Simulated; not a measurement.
HfV$_{3}$: geometry relaxation (part 1 of 2)

The run: geometry relaxation of HfV$_{3}$ (Pm-3m, 4 atoms in the cell). Method and program: DFT PBE, scalar-relativistic, plane waves, PAW, no spin polarisation.

The structure was made by swapping elements on the sites of another compound; it need not be a known phase. It belongs to a series of runs on one base structure; here: Cu3Au (L1_2) type (Pm-3m, No. 221). Figures and captions count atoms from 1; the log counts them from 0 in places.

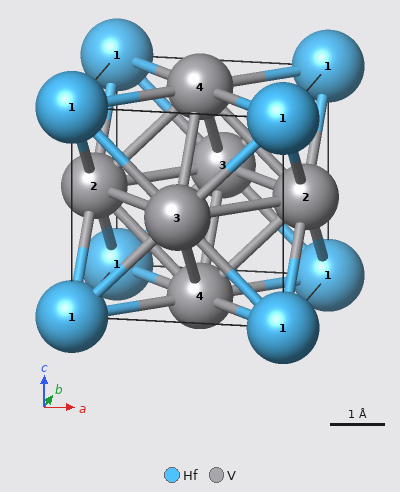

**Figure 1.** The structure as given in the input (ball-and-stick view of the cell of the calculation, seen slightly off an axis; atoms are numbered from 1 in the order of the input).

### Input
```yaml
crystal:
  lattice:
    - [4.0059219615, 0.0, 0.0]
    - [0.0, 4.0059219615, 0.0]
    - [0.0, 0.0, 4.0059219615]
  atoms:
    - { symbol: Hf, position: [0.0, 0.0, 0.0] }
    - { symbol: V, position: [0.0, 0.5, 0.5] }
    - { symbol: V, position: [0.5, 0.0, 0.5] }
    - { symbol: V, position: [0.5, 0.5, 0.0] }
basis:
  ecutwfc: 420
kpoints:
  mp_grid: { grid: [12, 12, 12] }
hamiltonian:
  xc: pbe
scf:
  occupations: { method: gaussian, width: 0.1 }
output:
  forces: true
  stress: true
  eigenvalues: true
  write_density: true
  write_potential: true
  elf: true
  volumetric_format: npy
relax:
  adjacent_minimum: "off"
  f_tol: 0.01
  max_steps: 80
  cell: { stress_tol: 0.05 }
```

Command:
```bash
dft run input.yaml --threads 1 --pin off --max-ram 2560MiB --backend cpu --events-out ev --progress --plain --runs-dir out
```

### Output
```
Engine: dft, x86_64-unknown-linux-gnu
Pseudopotentials: kind: paw
Pseudopotential: Hf, paw, valence charge 26, recommended cutoff 420 eV (normal), Hf.paw
Pseudopotential: V, paw, valence charge 13, recommended cutoff 420 eV (normal), V.paw
Functional definition: PBE
  parameter kappa = 0.804
  parameter beta = 0.06672455060314922
  exchange = pbe_x(kappa = kappa, mu = beta*pi^2/3)
  correlation = pbe_c(beta = beta)
Crystal: 4 atoms, lattice volume = 64.285 Å³
Basis set: ecut = 420 eV, 1237 PW (Γ), exchange–correlation on 54×54×54 points (8 copies of the dense FFT grid, shifted against one another)
Bands: 39, of which v1, the nominal top of the filled ones, is band 33 counted from 1 (32 counted from 0)
Symmetry: 48 space group operations
Space group: Pm-3m (ITA 221), of the structure as read, at distance tolerance 4.0e-5 Å
k-points: 84 of 1728
Non-local potential: Hf, projectors of the file, l = 0: 3, l = 1: 2, l = 2: 2, l = 3: 3
Non-local potential: V, projectors of the file, l = 0: 3, l = 1: 2, l = 2: 3, l = 3: 1
PAW form: soft (Blöchl's): semilocal exchange-correlation on the pseudo side does not see the compensation charge
PAW one-centre angular grid: Hf, 590 points (default); XC on 64 Gauss nodes
PAW one-centre angular grid: V, 590 points (default); XC on 64 Gauss nodes
Initial density: superposition of atomic densities (neutral atoms: chi_scale 0, normalization atom), corrected by the library's trained network
Initial wavefunctions: pseudopotential atomic-orbital guess
Functional: x = pbe(κ = 0.804, μ = 0.2195149727645171), c = pbe(β = 0.06672455060314922)
SCF iter   1: F=—  HF=-24457.236057 eV  |F-HF|=—  |Δ(HF+E_count)|=         —  Δρ=5.82e-3  dr2=3.25e-2  ethr=1.77e-3  ⟨swp⟩=3.6  Hψ=9836  notcnv=0
preconditioner: auto → Kerker (q_TF=auto, 2.733 Å⁻¹)  [metal: Δε(μ)=0.003 eV  Ē_g=6.583 eV  σ=0.100 eV  W_gap=0.01  n_scr=26 (ndim 8)  ℏωp=26.6 eV  f_vac=0.000  D(μ)=7.48/eV (n_scr^D=92)]
SCF iter   2: F=—  HF=-24457.232345 eV  |F-HF|=—  |Δ(HF+E_count)|=   3.71e-3  Δρ=2.66e-3  dr2=6.87e-3  ethr=4.99e-5  ⟨swp⟩=1.1  Hψ=3955  notcnv=0
SCF iter   3: F=—  HF=-24457.231168 eV  |F-HF|=—  |Δ(HF+E_count)|=   1.18e-3  Δρ=7.28e-4  dr2=6.31e-4  ethr=1.06e-5  ⟨swp⟩=2.0  Hψ=3862  notcnv=0
SCF iter   4: F=—  HF=-24457.231080 eV  |F-HF|=—  |Δ(HF+E_count)|=   8.75e-5  Δρ=3.09e-4  dr2=3.59e-5  ethr=9.71e-7  ⟨swp⟩=2.0  Hψ=5668  notcnv=0
SCF iter   5: F=—  HF=-24457.230952 eV  |F-HF|=—  |Δ(HF+E_count)|=   1.28e-4  Δρ=1.06e-4  dr2=3.62e-6  ethr=5.52e-8  ⟨swp⟩=2.1  Hψ=5387  notcnv=0
SCF iter   6: F=—  HF=-24457.230952 eV  |F-HF|=—  |Δ(HF+E_count)|=   4.79e-7  Δρ=3.95e-5  dr2=5.21e-7  ethr=5.57e-9  ⟨swp⟩=2.0  Hψ=5693  notcnv=0
SCF iter   7: F=-24457.230952 eV  HF=-24457.230952 eV  |F-HF|=2.02e-8  |Δ(HF+E_count)|=   8.74e-9  Δρ=1.06e-5  dr2=5.64e-8  ethr=1.54e-10  ⟨swp⟩=8.9  Hψ=21098  notcnv=0
SCF 1 converged in 7 iterations: F = -24457.230952 eV  dr2 = 5.64e-8
  greatest PAW one-centre occupation: 1.000 electrons in one spin orbital (limit 2), on the V atom at site 3 (counted from 0), in its partial waves of l = 0
relax step   1: F+E_penalty+E_count = -24457.23095162 eV  Δ(F+E_penalty+E_count) = +0.000e0 eV  max|allowed force component| = 3.833e-29 eV/Å  Δτ_max = 0.0000 Å  P = -0.369 GPa  Ω = 64.285 Å³  (7 SCF iters, dr2 threshold 1.00e-7 eV, accepted)
Crystal: 4 atoms, lattice volume = 63.944 Å³
Initial density: handed on by an earlier stage of this run
Initial wavefunctions: those handed on with the density
iter 1 solved again at ethr=7.98e-7 eV; its pass at ethr=3.10e-3 eV (dr2=5.18e-4 eV) is discarded
SCF iter   1: F=—  HF=-24457.231228 eV  |F-HF|=—  |Δ(HF+E_count)|=         —  Δρ=7.20e-4  dr2=5.24e-4  ethr=7.98e-7  ⟨swp⟩=2.1  Hψ=15125  notcnv=0
preconditioner: auto → Kerker (q_TF=auto, 2.736 Å⁻¹)  [metal: Δε(μ)=0.009 eV  Ē_g=6.648 eV  σ=0.100 eV  W_gap=0.05  n_scr=26 (ndim 8)  ℏωp=26.7 eV  f_vac=0.000  D(μ)=7.66/eV (n_scr^D=92)]
SCF iter   2: F=—  HF=-24457.231169 eV  |F-HF|=—  |Δ(HF+E_count)|=   5.89e-5  Δρ=1.97e-4  dr2=4.52e-5  ethr=7.98e-7  ⟨swp⟩=2.0  Hψ=3919  notcnv=0
SCF iter   3: F=—  HF=-24457.231063 eV  |F-HF|=—  |Δ(HF+E_count)|=   1.06e-4  Δρ=6.40e-5  dr2=2.05e-6  ethr=6.95e-8  ⟨swp⟩=2.0  Hψ=3940  notcnv=0
iter 4 did not close the SCF: its close was put off for the readings that it lacked (scf_convergence_deferred on its scf_iter line)
SCF iter   4: F=-24457.231064 eV  HF=-24457.231064 eV  |F-HF|=1.58e-7  |Δ(HF+E_count)|=   7.17e-7  Δρ=2.14e-5  dr2=2.20e-7  ethr=3.15e-9  ⟨swp⟩=2.0  Hψ=4084  notcnv=0
iter 5 did not close the SCF: its close was put off for the readings that it lacked (scf_convergence_deferred on its scf_iter line)
SCF iter   5: F=-24457.231064 eV  HF=-24457.231064 eV  |F-HF|=9.61e-8  |Δ(HF+E_count)|=   9.60e-9  Δρ=4.85e-6  dr2=1.69e-8  ethr=3.38e-10  ⟨swp⟩=2.0  Hψ=4691  notcnv=0
SCF iter   6: F=-24457.231064 eV  HF=-24457.231064 eV  |F-HF|=1.56e-10  |Δ(HF+E_count)|=   3.24e-8  Δρ=2.96e-6  dr2=3.75e-9  ethr=2.60e-11  ⟨swp⟩=5.0  Hψ=19097  notcnv=0
SCF 2 converged in 6 iterations: F = -24457.231064 eV  dr2 = 3.75e-9
relax step   2: F+E_penalty+E_count = -24457.23106364 eV  Δ(F+E_penalty+E_count) = -1.120e-4 eV  max|allowed force component| = 3.944e-30 eV/Å  Δτ_max = 0.0000 Å  P = +0.405 GPa  Ω = 63.944 Å³  energy of the carried Pulay correction = +1.465e-4 eV  (6 SCF iters, dr2 threshold 3.41e-7 eV, rejected (line search))
Crystal: 4 atoms, lattice volume = 64.122 Å³
iter 1 solved again at ethr=2.17e-7 eV; its pass at ethr=3.10e-3 eV (dr2=1.41e-4 eV) is discarded
SCF iter   1: F=—  HF=-24457.231332 eV  |F-HF|=—  |Δ(HF+E_count)|=         —  Δρ=3.77e-4  dr2=1.44e-4  ethr=2.17e-7  ⟨swp⟩=2.1  Hψ=15077  notcnv=0
preconditioner: auto → Kerker (q_TF=auto, 2.734 Å⁻¹)  [metal: Δε(μ)=0.006 eV  Ē_g=6.640 eV  σ=0.100 eV  W_gap=0.03  n_scr=26 (ndim 8)  ℏωp=26.6 eV  f_vac=0.000  D(μ)=7.65/eV (n_scr^D=92)]
SCF iter   2: F=—  HF=-24457.231325 eV  |F-HF|=—  |Δ(HF+E_count)|=   7.08e-6  Δρ=1.02e-4  dr2=1.23e-5  ethr=2.17e-7  ⟨swp⟩=2.0  Hψ=3924  notcnv=0
SCF iter   3: F=—  HF=-24457.231209 eV  |F-HF|=—  |Δ(HF+E_count)|=   1.16e-4  Δρ=3.30e-5  dr2=5.66e-7  ethr=1.89e-8  ⟨swp⟩=2.0  Hψ=3935  notcnv=0
SCF iter   4: F=—  HF=-24457.231210 eV  |F-HF|=—  |Δ(HF+E_count)|=   1.04e-6  Δρ=1.10e-5  dr2=5.85e-8  ethr=8.71e-10  ⟨swp⟩=2.0  Hψ=4084  notcnv=0
SCF iter   5: F=—  HF=-24457.231210 eV  |F-HF|=—  |Δ(HF+E_count)|=   1.47e-9  Δρ=2.38e-6  dr2=4.46e-9  ethr=8.99e-11  ⟨swp⟩=2.0  Hψ=4661  notcnv=0
SCF iter   6: F=—  HF=-24457.231210 eV  |F-HF|=—  |Δ(HF+E_count)|=   7.19e-9  Δρ=1.50e-6  dr2=1.00e-9  ethr=6.86e-12  ⟨swp⟩=2.3  Hψ=5744  notcnv=0
SCF iter   7: F=-24457.231210 eV  HF=-24457.231210 eV  |F-HF|=3.64e-12  |Δ(HF+E_count)|=  1.82e-10  Δρ=2.13e-7  dr2=2.84e-11  ethr=1.00e-12  ⟨swp⟩=4.2  Hψ=15658  notcnv=0
SCF 3 converged in 7 iterations: F = -24457.231210 eV  dr2 = 2.84e-11
  greatest PAW one-centre occupation: 1.000 electrons in one spin orbital (limit 2), on the V atom at site 1 (counted from 0), in its partial waves of l = 0
relax step   3: F+E_penalty+E_count = -24457.23121032 eV  Δ(F+E_penalty+E_count) = -2.587e-4 eV  max|allowed force component| = 8.283e-30 eV/Å  Δτ_max = 0.0000 Å  P = -0.001 GPa  Ω = 64.122 Å³  energy of the carried Pulay correction = +6.998e-5 eV  (7 SCF iters, accepted)
Initial wavefunctions: pseudopotential atomic-orbital guess (no wavefunctions were taken with the density)
iter 1 solved again at ethr=3.94e-8 eV; its pass at ethr=3.10e-3 eV (dr2=2.56e-5 eV) is discarded
SCF iter   1: F=—  HF=-24457.231250 eV  |F-HF|=—  |Δ(HF+E_count)|=         —  Δρ=4.62e-6  dr2=1.90e-9  ethr=3.94e-8  ⟨swp⟩=3.0  Hψ=18168  notcnv=0
eigensolver tolerance schedule: the retry pair's looser diagonalisation over-reported the residual by 13484.44 of it (diagonalisation noise at 0.21 of the residual, at the tolerance the schedule requests for it); recorded, not acted on — ethr = c·dr2/N_el stays at c = 1.0e-1
preconditioner: auto → Kerker (q_TF=auto, 2.734 Å⁻¹)  [metal: Δε(μ)=0.006 eV  Ē_g=6.642 eV  σ=0.100 eV  W_gap=0.03  n_scr=26 (ndim 8)  ℏωp=26.6 eV  f_vac=0.000  D(μ)=7.66/eV (n_scr^D=92)]
SCF iter   2: F=—  HF=-24457.231140 eV  |F-HF|=—  |Δ(HF+E_count)|=   1.10e-4  Δρ=2.83e-6  dr2=1.55e-9  ethr=2.92e-12  ⟨swp⟩=3.1  Hψ=8413  notcnv=0
SCF iter   3: F=—  HF=-24457.231140 eV  |F-HF|=—  |Δ(HF+E_count)|=  3.64e-11  Δρ=1.74e-6  dr2=4.18e-10  ethr=2.38e-12  ⟨swp⟩=2.1  Hψ=5143  notcnv=0
iter 4 did not close the SCF: its close was put off for the readings that it lacked (scf_convergence_deferred on its scf_iter line)
SCF iter   4: F=-24457.231140 eV  HF=-24457.231140 eV  |F-HF|=1.09e-11  |Δ(HF+E_count)|=  3.57e-10  Δρ=2.83e-7  dr2=2.80e-11  ethr=1.00e-12  ⟨swp⟩=2.0  Hψ=4030  notcnv=0
iter 5 did not close the SCF: its close was put off for the readings that it lacked (scf_convergence_deferred on its scf_iter line)
SCF iter   5: F=-24457.231140 eV  HF=-24457.231140 eV  |F-HF|=3.64e-12  |Δ(HF+E_count)|=  7.28e-12  Δρ=7.03e-8  dr2=1.52e-12  ethr=1.00e-12  ⟨swp⟩=1.0  Hψ=3276  notcnv=0
iter 6 did not close the SCF: its close was put off for the readings that it lacked (scf_convergence_deferred on its scf_iter line)
SCF iter   6: F=-24457.231140 eV  HF=-24457.231140 eV  |F-HF|=0.00e0  |Δ(HF+E_count)|=    0.00e0  Δρ=2.95e-8  dr2=3.19e-13  ethr=1.00e-12  ⟨swp⟩=1.0  Hψ=3276  notcnv=0
iter 7 did not close the SCF: its close was put off for the readings that it lacked (scf_convergence_deferred on its scf_iter line)
SCF iter   7: F=-24457.231140 eV  HF=-24457.231140 eV  |F-HF|=0.00e0  |Δ(HF+E_count)|=    0.00e0  Δρ=8.20e-9  dr2=5.57e-14  ethr=1.00e-12  ⟨swp⟩=1.0  Hψ=3276  notcnv=0
SCF iter   8: F=-24457.231140 eV  HF=-24457.231140 eV  |F-HF|=0.00e0  |Δ(HF+E_count)|=  7.28e-12  Δρ=1.89e-9  dr2=2.42e-15  ethr=1.00e-12  ⟨swp⟩=2.9  Hψ=10004  notcnv=0
SCF 4 converged in 8 iterations: F = -24457.231140 eV  dr2 = 2.42e-15
relax step   4: F+E_penalty+E_count = -24457.23114031 eV  Δ(F+E_penalty+E_count) = +7.001e-5 eV  max|allowed force component| = 5.785e-30 eV/Å  Δτ_max = 0.0000 Å  P = -0.002 GPa  Ω = 64.122 Å³  stress off target by 1.59e-3 GPa  SCF on the basis re-selected at this cell (its energy is not comparable with the rows above)  (8 SCF iters)
```

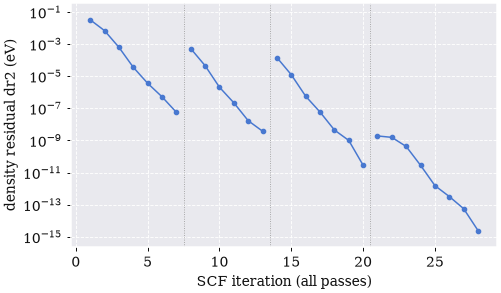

**Figure 2.** Convergence of the self-consistent field: density residual dr2 against the SCF iteration. The dotted lines part the SCF passes of the relaxation: geometry steps, rejected trials and re-solves on a re-selected basis. The passes take 7, 6, 7 and 8 iterations.

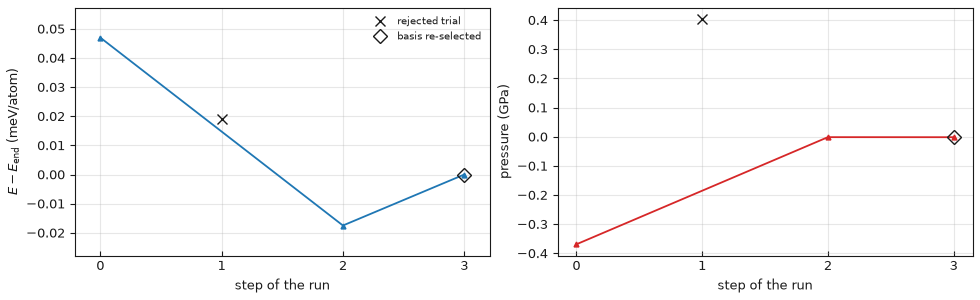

**Figure 3.** Progress of the relaxation, step by step (the first geometry is step 0 here and step 1 in the log). The atoms keep their places relative to the cell (all moves are under 0.005 Å). The volume changes by −0.3 %, with a = b = c 4.006 → 4.003 Å (−0.1 %). The space group stays Pm-3m (No. 221). The energy falls by 0.1 meV per atom in 2 geometry steps. All forces vanish by symmetry, so only the cell relaxes. Pressure: −0.37 GPa at the start and 0.00 GPa at the end. The line search rejected the trial step at point 1 (counted from 0) and went back. A last SCF at the same geometry on a re-selected plane-wave basis shifts the energy by +0.0 meV per atom.

```
basis re-selected at this cell: Δ(F+E_penalty+E_count) = +7.001e-5 eV, ΔP = -0.000 GPa vs the last step (what re-selecting the basis moved, of the pressure what is left beyond the Pulay correction that the steps carried, after the strain that the cell walked since its last selection, with what the two solves' SCF thresholds leave and, on support functions, any second-order correction that the steps lacked; it is no measure of the basis error at this ecutwfc). This SCF's stress stands 1.59e-3 GPa from its target on what of the cell is left free (relax.cell.stress_tol is 5.00e-2 GPa) and its largest allowed force component is 5.78e-30 eV/Å (relax.f_tol is 1.00e-2 eV/Å): within both
SCF converged after 8 iterations
Free energy (F): -24457.231140 eV
Harris-Foulkes:  -24457.231140 eV  (|F-HF|=0.00e0)
Internal energy: -24457.192845 eV  (E = F + TS)
E sigma→0 (E₀):  -24457.211993 eV
Entropy (-TS):   -0.038295 eV (-9.574 meV/atom)
Fermi energy:    17.373255 eV
```

The PBE cell relaxation behind this (4 atoms in its input) needed 51 s (wall time) on one thread of Intel Xeon Platinum 8375C (Ice Lake), with a peak memory of 0.53 GiB. The host was shared, and the program was a development build.
